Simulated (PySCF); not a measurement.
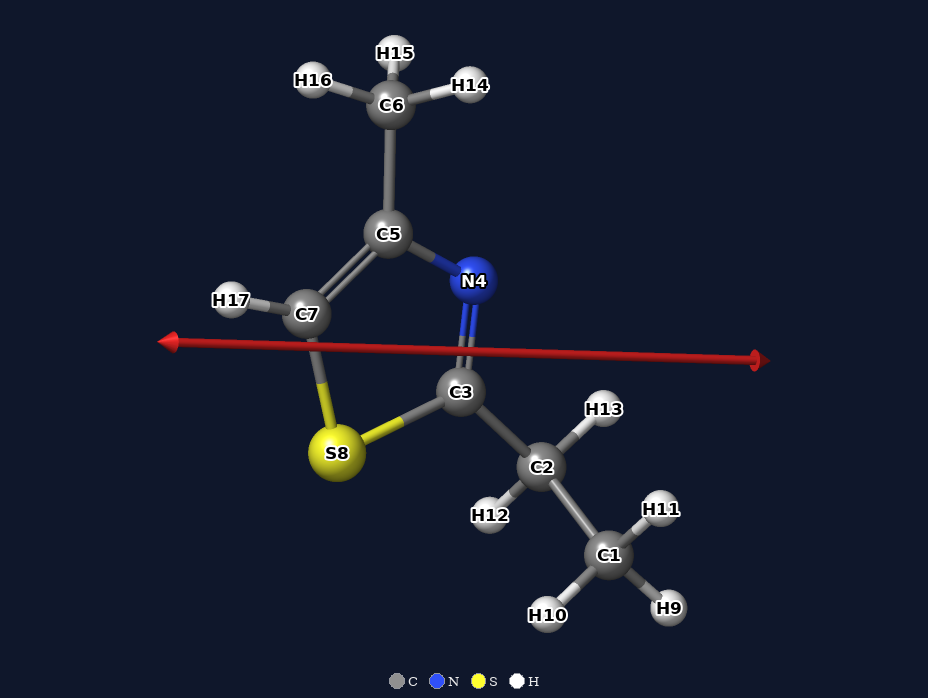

The double arrow shows the direction of the transition dipole to excited singlet state 1 (its length means nothing). The geometry was computed by an optimisation with GFN2-xTB. No frequency run is at hand to confirm it as a minimum. Method: TDDFT PBE0/def2-SVPD, vertical, gas phase, core orbitals frozen in the response (PySCF 2.14.0).

Where does the transition lie, and how strong is it?

Answer. 5.36 eV (232 nm), oscillator strength 0.090, mainly HOMO → LUMO (weight 0.92); transition dipole 2.11 D.

The TDDFT PBE0/def2-SVPD run behind this (17 atoms in its input) needed 40 s (wall time) on one thread of Arm Neoverse V1, with a peak memory of 0.97 GiB. The host was shared, so the time is rough.
